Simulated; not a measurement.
# I(V) of Ni(111) / 6.5 Å vacuum / Ni(111), part 2 of 2

Wanted: I(V), the biased transmission and the potential profile of Ni(111) / 6.5 Å vacuum / Ni(111).

unnamed code; plane-wave DFT, PBE, PAW files, collinear spin; density and current solved under bias between two reservoirs (Landauer), atoms on ideal sites.

So far: Starting point; Parallel moments.

## Step 2: Parallel moments (continued)

Curves for up to five of the biases; the window between the two Fermi levels is ±V/2. Table of transmission per spin, zone mean, spin down by energy, zero at the mean Fermi level; read off at these points:

```tsv
energy (eV)	0 V	0.2 V	0.5 V	1 V
-0.792	-	-	-	0.00199
-0.648	-	-	-	6.4e-4
-0.504	-	-	0.00205	0.00217
-0.360	-	0.00256	0.00520	0.00648
-0.216	0.00248	0.00374	0.00195	0.00340
-0.108	0.00163	0.00169	0.00643	0.00453
-0.072	0.00156	0.00154	0.00299	0.00248
0.000	0.00150	0.00157	0.00191	0.00212
0.072	0.00158	0.00141	0.00169	0.00188
0.108	0.00168	0.00147	0.00170	0.00179
0.216	0.00152	0.00173	0.00191	0.00189
0.360	-	0.00224	0.00175	0.00213
0.504	-	-	0.00202	0.00208
0.648	-	-	-	0.00187
0.792	-	-	-	0.00224
```

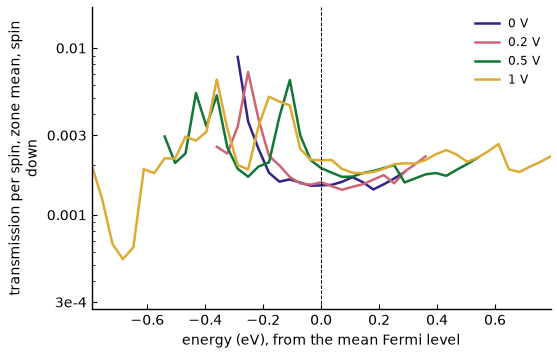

Transmission per spin, zone mean, spin down against energy.

Open channels of the leads at 0 V, zone mean against energy, zero at the Fermi level:

```tsv
energy (eV)	channels left up	channels_left down	channels right up	channels_right down
-0.288	0.536	1.57	0.536	1.57
-0.252	0.557	1.58	0.557	1.58
-0.216	0.578	1.43	0.578	1.43
-0.180	0.578	1.49	0.578	1.49
-0.144	0.578	1.56	0.578	1.56
-0.108	0.599	1.70	0.599	1.70
-0.072	0.599	1.65	0.599	1.65
-0.036	0.620	1.71	0.620	1.71
0.000	0.630	1.78	0.630	1.78
0.036	0.651	1.71	0.651	1.71
0.072	0.651	1.80	0.651	1.80
0.108	0.651	1.96	0.651	1.96
0.144	0.651	1.93	0.651	1.93
0.180	0.641	1.58	0.641	1.58
0.216	0.661	1.30	0.661	1.30
0.252	0.661	1.09	0.661	1.09
0.288	0.661	1.09	0.661	1.09
```

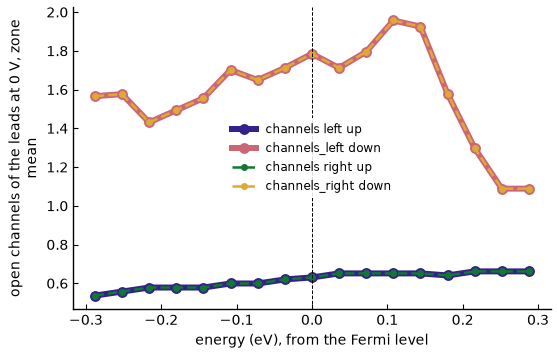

Open channels of the leads at 0 V, zone mean against energy.

The Hartree potential energy less that at 0 V, planar mean by z:

```tsv
z (Å)	0.2 V (eV)	0.5 V (eV)	1 V (eV)
0	0	-4.0e-4	-8.0e-4
5	0.0910	0.227	0.455
10	0.1000	0.250	0.500
15	0.0999	0.250	0.499
20	0.0996	0.249	0.498
25	0.0998	0.250	0.499
30	0.101	0.255	0.510
35	-0.0968	-0.251	-0.506
40	-0.100	-0.250	-0.501
45	-0.0997	-0.249	-0.499
50	-0.100	-0.250	-0.500
55	-0.100	-0.250	-0.500
60	-0.0942	-0.237	-0.474
65	-0.00484	-0.0126	-0.0252
```

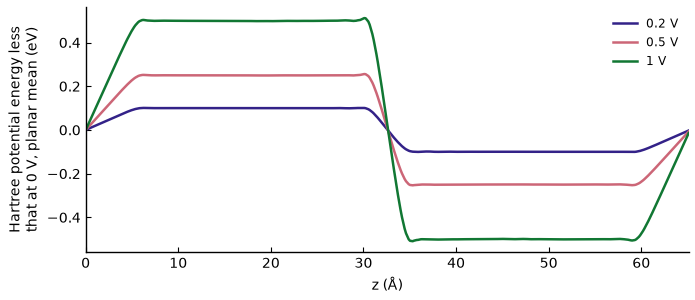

Hartree potential energy less that at 0 V, planar mean, plotted against z.

The biased cycles converged, and the potential of a lead differs from one period to the next by at most 21 meV, within some hundredths of an eV as wanted.

By hand: at 1 V the transmission averages 0.00205 per spin between −V/2 and V/2, so I ≈ G0 T V = 7.748×10⁻⁵ S × 0.00205 × 1 V = 1.6e-7 A, against 1.6e-7 A from the program's sum.

## Step 3: Antiparallel moments

The upper electrode's moments are turned round and all else is kept, so that majority electrons of one side must enter minority states of the other.

input.yaml

```yaml
crystal:
  lattice:
    - [2.4918442969, 0.0, 0.0]
    - [-1.2459221485, 2.1580004634, 0.0]
    - [0.0, 0.0, 65.2608116697]
  atoms:
    - { symbol: Ni, position: [0.0, 0.0, 0.1072619206], spin: 1.0 }
    - { symbol: Ni, position: [0.3333333333, 0.6666666667, 0.1384380935], spin: 1.0 }
    - { symbol: Ni, position: [0.6666666667, 0.3333333333, 0.1696142664], spin: 1.0 }
    - { symbol: Ni, position: [0.0, 0.0, 0.2007904393], spin: 1.0 }
    - { symbol: Ni, position: [0.3333333333, 0.6666666667, 0.2319666122], spin: 1.0 }
    - { symbol: Ni, position: [0.6666666667, 0.3333333333, 0.2631427851], spin: 1.0 }
    - { symbol: Ni, position: [0.0, 0.0, 0.294318958], spin: 1.0 }
    - { symbol: Ni, position: [0.3333333333, 0.6666666667, 0.325495131], spin: 1.0 }
    - { symbol: Ni, position: [0.6666666667, 0.3333333333, 0.3566713039], spin: 1.0 }
    - { symbol: Ni, position: [0.0, 0.0, 0.3878474768], spin: 1.0 }
    - { symbol: Ni, position: [0.3333333333, 0.6666666667, 0.4190236497], spin: 1.0 }
    - { symbol: Ni, position: [0.6666666667, 0.3333333333, 0.4501998226], spin: 1.0 }
    - { symbol: Ni, position: [0.3333333333, 0.6666666667, 0.5498001774], spin: -1.0 }
    - { symbol: Ni, position: [0.6666666667, 0.3333333333, 0.5809763503], spin: -1.0 }
    - { symbol: Ni, position: [0.0, 0.0, 0.6121525232], spin: -1.0 }
    - { symbol: Ni, position: [0.3333333333, 0.6666666667, 0.6433286961], spin: -1.0 }
    - { symbol: Ni, position: [0.6666666667, 0.3333333333, 0.674504869], spin: -1.0 }
    - { symbol: Ni, position: [0.0, 0.0, 0.705681042], spin: -1.0 }
    - { symbol: Ni, position: [0.3333333333, 0.6666666667, 0.7368572149], spin: -1.0 }
    - { symbol: Ni, position: [0.6666666667, 0.3333333333, 0.7680333878], spin: -1.0 }
    - { symbol: Ni, position: [0.0, 0.0, 0.7992095607], spin: -1.0 }
    - { symbol: Ni, position: [0.3333333333, 0.6666666667, 0.8303857336], spin: -1.0 }
    - { symbol: Ni, position: [0.6666666667, 0.3333333333, 0.8615619065], spin: -1.0 }
    - { symbol: Ni, position: [0.0, 0.0, 0.8927380794], spin: -1.0 }
magnetization:
  spin_polarized: true
kpoints:
  mp_grid: { grid: [9, 9, 1] }
hamiltonian:
  xc: pbe
scf:
  occupations: { method: fermi_dirac, width: 0.1 }
  max_iter: 80
output:
  current_voltage:
    leads: [[5, 6], [17, 18]]
    bias: [0.2, 0.5, 1.0]
    kmesh: [24, 24]
    de: 0.036
    electrode_ends: [11, 12]
  write_potential: true
  write_density: true
  volumetric_format: npy
```

Run with:

```console
> dft run input.yaml --threads 4 --pin off --max-ram 15360MiB --backend cpu --events-out ev --progress --plain --runs-dir out
```

Numbers of over 12 decimals in the logs are rounded to 6 here.

What it wrote:

```text
[...]
Crystal: 24 atoms, lattice volume = 350.934 Å³
Basis set: ecut = 420 eV, 6621 PW (Γ)
Bands: 274, of which v1, the nominal top of the filled ones, is band 216 counted from 1 (215 counted from 0)
Symmetry: 6 space group operations
[...]
k-points: 12 of 81 (time reversal used)
[...]
Starting moments: Σ|m| = 24 μB on 24 of 24 sites
Starting magnetic order: antiferromagnet; an inversion exchanges its spin sublattices: spin-degenerate at every k-point
[...]
SCF iter   1: F=—  HF=-140132.024155 eV  |F-HF|=—  |Δ(HF+E_count)|=         —  Δρ=3.45e-2 (↑3.45e-2 ↓3.45e-2)  dr2=2.07e1  dr2_m=4.01e-1  M=0.000 μB ∫|m|=22.473 μB  β_m=0.30  ethr=3.10e-3  ⟨swp⟩=5.9  Hψ=24615  notcnv=0  defer=619
[...]
SCF iter  19: F=-140151.356470 eV  HF=-140151.356470 eV  |F-HF|=4.43e-8  |Δ(HF+E_count)|=   6.84e-9  Δρ=1.79e-6 (↑1.79e-6 ↓1.71e-6)  dr2=4.81e-8  dr2_m=2.07e-9  M=0.000 μB ∫|m|=16.570 μB  ethr=1.09e-11  ⟨swp⟩=12.2  Hψ=35106  notcnv=0
SCF 1 converged in 19 iterations: F = -140151.356470 eV  dr2 = 4.81e-8
[...]
bias +0 V, iteration  1: dr2 1.10e-1 eV, mean Fermi level 12.2612 eV
bias +0 V, iteration  2: dr2 4.30e-2 eV, mean Fermi level 12.2618 eV
bias +0 V, iteration  3: dr2 5.10e-3 eV, mean Fermi level 12.2611 eV
bias +0 V, iteration  4: dr2 1.22e-2 eV, mean Fermi level 12.2624 eV
bias +0 V, iteration  5: dr2 2.64e-2 eV, mean Fermi level 12.2615 eV
bias +0 V, iteration  6: dr2 8.37e-4 eV, mean Fermi level 12.2638 eV
bias +0 V, iteration  7: dr2 3.54e-4 eV, mean Fermi level 12.2621 eV
bias +0 V, iteration  8: dr2 1.29e-3 eV, mean Fermi level 12.2630 eV
bias +0 V, iteration  9: dr2 1.80e-4 eV, mean Fermi level 12.2614 eV
bias +0 V, iteration 10: dr2 4.22e-4 eV, mean Fermi level 12.2623 eV
bias +0 V, iteration 11: dr2 4.39e-4 eV, mean Fermi level 12.2616 eV
bias +0 V, iteration 12: dr2 6.05e-5 eV, mean Fermi level 12.2622 eV
bias +0 V, iteration 13: dr2 1.61e-5 eV, mean Fermi level 12.2617 eV
bias +0 V, iteration 14: dr2 1.53e-5 eV, mean Fermi level 12.2617 eV
bias +0 V, iteration 15: dr2 1.35e-5 eV, mean Fermi level 12.2617 eV
bias +0 V, iteration 16: dr2 3.32e-6 eV, mean Fermi level 12.2616 eV
bias +0 V, iteration 17: dr2 1.12e-6 eV, mean Fermi level 12.2618 eV
bias +0 V, iteration 18: dr2 8.10e-7 eV, mean Fermi level 12.2617 eV
bias +0 V, iteration 19: dr2 6.52e-7 eV, mean Fermi level 12.2617 eV
bias +0 V, iteration 20: dr2 2.84e-7 eV, mean Fermi level 12.2617 eV
bias +0 V, iteration 21: dr2 4.90e-8 eV, mean Fermi level 12.2617 eV
bias +0.2 V, iteration  1: dr2 5.50e2 eV, mean Fermi level 12.2595 eV
bias +0.2 V, iteration  2: dr2 3.53e2 eV, mean Fermi level 12.2610 eV
bias +0.2 V, iteration  3: dr2 4.40e0 eV, mean Fermi level 12.2602 eV
bias +0.2 V, iteration  4: dr2 1.77e0 eV, mean Fermi level 12.2544 eV
bias +0.2 V, iteration  5: dr2 1.47e0 eV, mean Fermi level 12.2712 eV
bias +0.2 V, iteration  6: dr2 1.59e0 eV, mean Fermi level 12.2600 eV
bias +0.2 V, iteration  7: dr2 8.24e-2 eV, mean Fermi level 12.2653 eV
bias +0.2 V, iteration  8: dr2 1.61e-2 eV, mean Fermi level 12.2606 eV
bias +0.2 V, iteration  9: dr2 4.80e-2 eV, mean Fermi level 12.2661 eV
bias +0.2 V, iteration 10: dr2 4.89e-2 eV, mean Fermi level 12.2574 eV
bias +0.2 V, iteration 11: dr2 1.27e-2 eV, mean Fermi level 12.2602 eV
bias +0.2 V, iteration 12: dr2 1.97e-3 eV, mean Fermi level 12.2616 eV
bias +0.2 V, iteration 13: dr2 5.64e-4 eV, mean Fermi level 12.2623 eV
bias +0.2 V, iteration 14: dr2 1.01e-3 eV, mean Fermi level 12.2614 eV
bias +0.2 V, iteration 15: dr2 4.48e-4 eV, mean Fermi level 12.2613 eV
bias +0.2 V, iteration 16: dr2 5.76e-4 eV, mean Fermi level 12.2613 eV
bias +0.2 V, iteration 17: dr2 2.29e-4 eV, mean Fermi level 12.2618 eV
bias +0.2 V, iteration 18: dr2 6.40e-5 eV, mean Fermi level 12.2616 eV
bias +0.2 V, iteration 19: dr2 3.03e-5 eV, mean Fermi level 12.2616 eV
[...]
bias +1 V, iteration  5: dr2 1.53e-4 eV, mean Fermi level 12.2611 eV
bias +1 V, iteration  6: dr2 3.92e-5 eV, mean Fermi level 12.2611 eV
bias +1 V, iteration  7: dr2 2.53e-6 eV, mean Fermi level 12.2611 eV
bias +1 V, iteration  8: dr2 1.45e-5 eV, mean Fermi level 12.2610 eV
bias +1 V, iteration  9: dr2 3.02e-5 eV, mean Fermi level 12.2611 eV
bias +1 V, iteration 10: dr2 2.27e-5 eV, mean Fermi level 12.2611 eV
bias +1 V, iteration 11: dr2 4.64e-6 eV, mean Fermi level 12.2610 eV
bias +1 V, iteration 12: dr2 7.68e-7 eV, mean Fermi level 12.2610 eV
bias +1 V, iteration 13: dr2 5.89e-7 eV, mean Fermi level 12.2610 eV
bias +1 V, iteration 14: dr2 5.54e-7 eV, mean Fermi level 12.2610 eV
bias +1 V, iteration 15: dr2 2.34e-7 eV, mean Fermi level 12.2610 eV
bias +1 V, iteration 16: dr2 6.08e-8 eV, mean Fermi level 12.2610 eV
transmission: 422 of 4148 steps passed
transmission: 830 of 4148 steps passed
[...]
transmission: 4148 of 4148 steps passed
[...]
SCF converged after 19 iterations
Magnetization: 0.0000 μB (216.0000 up, 216.0000 down)
Absolute magnetization: 16.5883 μB (∫|ρ↑−ρ↓|, with the PAW one-centre terms)
[...]
Per-site moments (μB) at R_I (Å): [(0.675068, 1.027886), (0.668672, 1.027886), (0.626916, 1.027886), (0.612666, 1.027886), (0.615715, 1.027886), (0.618310, 1.027886), (0.618324, 1.027886), (0.615730, 1.027886), (0.612641, 1.027886), (0.626834, 1.027886), (0.668564, 1.027886), (0.674881, 1.027886), (-0.674881, 1.027886), (-0.668564, 1.027886), (-0.626834, 1.027886), (-0.612641, 1.027886), (-0.615730, 1.027886), (-0.618323, 1.027886), (-0.618309, 1.027886), (-0.615715, 1.027886), (-0.612666, 1.027886), (-0.626916, 1.027886), (-0.668672, 1.027886), (-0.675068, 1.027886)]
Free energy (F): -140151.356470 eV
[...]
Internal energy: -140150.016803 eV  (E = F + TS)
E sigma→0 (E₀):  -140150.686636 eV
Entropy (-TS):   -1.339668 eV (-55.819 meV/atom)
Fermi energy:    12.259433 eV
[...]
--- Band table (eV; the first three rows and the last of 24) ---
  k-point 0 ↑: bands = [... 212 lower, 11.5855, 11.5855, 11.5932, 11.5932, 11.6049, 11.6049, 11.6452, 11.6452, ... 54 higher]
  k-point 1 ↑: bands = [... 212 lower, 11.5036, 11.5606, 11.5657, 11.5936, 11.5936, 11.6470, 11.6560, 11.6659, ... 54 higher]
  k-point 2 ↑: bands = [... 212 lower, 11.6089, 11.6180, 11.6574, 11.6791, 11.7298, 11.7315, 11.7956, 11.8020, ... 54 higher]
  k-point 11 ↓: bands = [... 212 lower, 12.3417, 12.3804, 12.3804, 12.3855, 16.9559, 16.9593, 16.9593, 17.0164, ... 54 higher]
--- Current–voltage curve ---
[...]
electrodes : end at 29.38 and 35.88 Å
  density    : 291 bands, filled at a thermal energy of 1.000e-1 eV; current at 300 K
[...]
At 0 V the conductance is 1.1491e-7 S, 2.1369e12 S/m².
```

The job ended after 34 min (4 threads of Arm Neoverse V2, shared host; peak memory 3.6 GiB; 2.2 h of CPU time).

This step gave:

| Item | Value |
| --- | --- |
| conductance at 0 V | 2.14e12 S/m² |
| conductance at 0 V per cell | 0.001483 G₀ |
| current at 0.2 V | 2.28e-8 A |
| current at 0.5 V | 7.30e-8 A |
| current at 1 V | 1.74e-7 A |
| voltage drop at 1 V | 0.9988 V |
| I/V at the lowest positive bias, per cell | 0.001472 G₀ |

Cell area 5.377 Å². Table of current through one cell by bias:

```tsv
bias (V)	I (nA)	current ampere up (nA)	current_ampere down (nA)
0.000	0	0	0
0.200	22.8	10.8	12.0
0.500	73.0	27.9	45.1
1.000	174	59.0	115
```

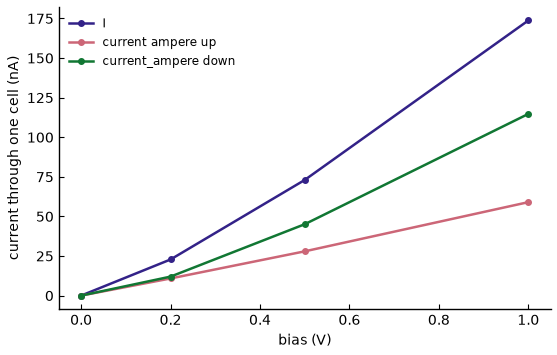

Current through one cell, plotted against bias.

Curves for up to five of the biases; the window between the two Fermi levels is ±V/2. The transmission per spin, zone mean, spin up by energy, zero at the mean Fermi level; read off at these points:

```tsv
energy (eV)	0 V	0.2 V	0.5 V	1 V
-0.70	-	-	-	0.00221
-0.60	-	-	-	0.00240
-0.50	-	-	0.00184	0.00108
-0.40	-	-	0.00103	0.00118
-0.36	-	0.00148	9.9e-4	0.00399
-0.30	-	0.00125	9.6e-4	0.00132
-0.20	0.00142	0.00117	0.00103	0.00110
-0.10	0.00138	0.00125	0.00112	0.00117
0.00	0.00147	0.00142	0.00130	0.00140
0.10	0.00168	0.00154	0.00164	0.00117
0.20	0.00136	0.00191	0.00215	0.00142
0.22	0.00142	0.00196	0.00227	0.00148
0.25	0.00150	0.00196	0.00246	0.00158
0.30	-	0.00165	0.00166	0.00177
0.40	-	-	0.00206	0.00233
0.50	-	-	0.00264	0.00212
0.60	-	-	-	0.00283
0.70	-	-	-	0.00214
```

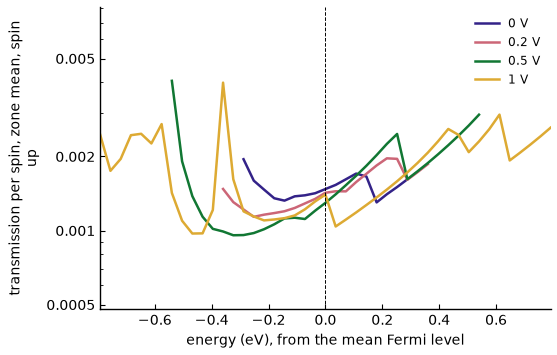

Transmission per spin, zone mean, spin up, plotted against energy.

Curves for up to five of the biases; the window between the two Fermi levels is ±V/2. Transmission per spin, zone mean, spin down against energy, zero at the mean Fermi level; read off at these points:

```tsv
energy (eV)	0 V	0.2 V	0.5 V	1 V
-0.60	-	-	-	0.00140
-0.40	-	-	0.00333	0.00301
-0.36	-	0.00163	0.00503	0.00648
-0.25	0.00159	0.00575	0.00168	0.00224
-0.20	0.00142	0.00244	0.00220	0.00538
-0.14	0.00133	0.00183	0.00659	0.00685
0.00	0.00147	0.00158	0.00153	0.00242
0.11	0.00170	0.00141	0.00157	0.00226
0.20	0.00136	0.00161	0.00177	0.00187
0.40	-	-	0.00188	0.00180
0.60	-	-	-	0.00245
```

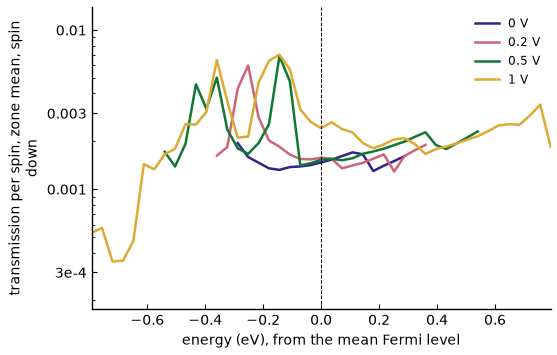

Transmission per spin, zone mean, spin down, plotted against energy.

Open channels of the leads at 0 V, zone mean against energy, zero at the Fermi level:

```tsv
energy (eV)	channels left up	channels_left down	channels right up	channels_right down
-0.288	0.536	1.57	1.57	0.536
-0.252	0.557	1.58	1.58	0.557
-0.216	0.578	1.43	1.43	0.578
-0.180	0.578	1.51	1.49	0.578
-0.144	0.578	1.56	1.56	0.578
-0.108	0.599	1.70	1.70	0.599
-0.072	0.599	1.65	1.65	0.599
-0.036	0.620	1.71	1.71	0.620
0.000	0.630	1.78	1.78	0.630
0.036	0.651	1.71	1.71	0.651
0.072	0.651	1.80	1.80	0.651
0.108	0.651	1.96	1.96	0.651
0.144	0.651	1.93	1.93	0.651
0.180	0.641	1.58	1.58	0.641
0.216	0.661	1.30	1.30	0.661
0.252	0.661	1.09	1.09	0.661
0.288	0.661	1.09	1.09	0.661
```

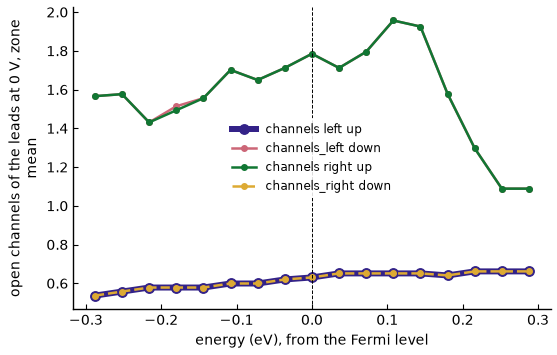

Open channels of the leads at 0 V, zone mean, plotted against energy.

Hartree potential energy less that at 0 V, planar mean against z:

```tsv
z (Å)	0.2 V (eV)	0.5 V (eV)	1 V (eV)
0	2.0e-4	-5.0e-4	-7.0e-4
5	0.0910	0.227	0.455
10	0.0999	0.250	0.500
15	0.0999	0.250	0.499
20	0.0995	0.249	0.498
25	0.0998	0.250	0.499
30	0.101	0.255	0.510
35	-0.0966	-0.251	-0.506
40	-0.100	-0.250	-0.501
45	-0.0997	-0.249	-0.499
50	-0.100	-0.250	-0.500
55	-0.100	-0.250	-0.500
60	-0.0942	-0.237	-0.474
65	-0.00464	-0.0127	-0.0251
```

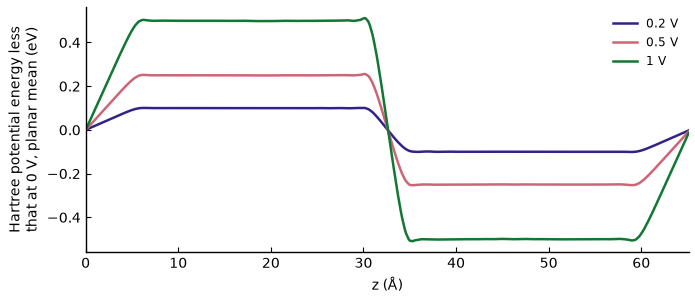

Hartree potential energy less that at 0 V, planar mean against z.

The conductance at 0 V is 2.1e12 S/m², 7.0 % under the 2.3e12 S/m² of the last finished run.

## Step 4: Magnetoresistance at zero bias

This step: plane-wave DFT, PBE, PAW files, collinear spin; density and current solved under bias between two reservoirs (Landauer), atoms on ideal sites; (parallel - antiparallel) / antiparallel.

This step gave:

```yaml
parallel: 2.30e12
antiparallel: 2.14e12
tunnel_magnetoresistance: 7.484 %
```

The parallel state passes 1.07 times what the antiparallel one does.

## Step 5: Magnetoresistance at 0.2 V

This step gave:

```
parallel                 : 2.36e-8
antiparallel             : 2.28e-8
tunnel magnetoresistance : 3.497 %
```

The parallel state passes 1.03 times what the antiparallel one does.

## Step 6: Magnetoresistance at 0.5 V

This step gave:

| Item | Value |
| --- | --- |
| parallel | 7.28e-8 |
| antiparallel | 7.30e-8 |
| tunnel magnetoresistance | -0.3588 % |

The parallel state passes 0.996 times what the antiparallel one does.

## Step 7: Magnetoresistance at 1 V

Numbers from this step:

```
parallel                 : 1.57e-7
antiparallel             : 1.74e-7
tunnel magnetoresistance : -9.777 %
```

The parallel state passes 0.902 times what the antiparallel one does.

## Step 8: Outcome

| Quantity | Value |
| --- | --- |
| conductance at 0 V, parallel moments | 2.3e12 S/m² |
| current density at 0.2 V, parallel moments | 4.39e11 A/m² |
| current density at 0.5 V, parallel moments | 1.35e12 A/m² |
| current density at 1 V, parallel moments | 2.91e12 A/m² |
| voltage drop at 1 V, parallel moments | 0.999 V |
| tunnel magnetoresistance (at zero bias) | 7.48 % |
| tunnel magnetoresistance (of the current at 0.2 V) | 3.50 % |
| tunnel magnetoresistance (of the current at 0.5 V) | -0.359 % |
| tunnel magnetoresistance (of the current at 1 V) | -9.78 % |

What this shows: With parallel moments the junction passes 2.9e12 A/m² at 1 V and has a conductance of 2.3e12 S/m² at 0 V; the magnetoresistance at zero bias is 7.5 %. With 0.0016 G0 per surface cell the junction is in the tunnelling regime. 99.9 % of the bias falls between the cuts in the two leads at 1 V, the rest at the reservoirs. I/V changes by a factor of 1.3 from 0.2 to 1 V: the curve is superlinear. On every other k-point the current of the parallel run differs by up to 24 % (at 0.5 V), so the mesh isn't converged. On every other k-point the current of the antiparallel run differs by up to 25 % (at 0.5 V), so the mesh isn't converged. The magnetoresistance goes from 7.5 % at zero bias to -9.8 % at the largest bias, changing sign. The currents move by up to 25 % on the half mesh, as much as that, so neither its size nor its sign is settled. Spin flips, magnons and disorder, which lower it in experiments, are absent. One magnetic start was tried for each arrangement, and the two spins conduct in parallel without mixing.

[Logs are printed without paths, hosts, clocks, repeated set-up lines and the standing remarks that a program may print on its own settings, such as how far it seeks lower states.]

[Hosts, paths, dates, database ids (printed as entryN), source tags and the programs' standing remarks are cut or masked in the printed files.]
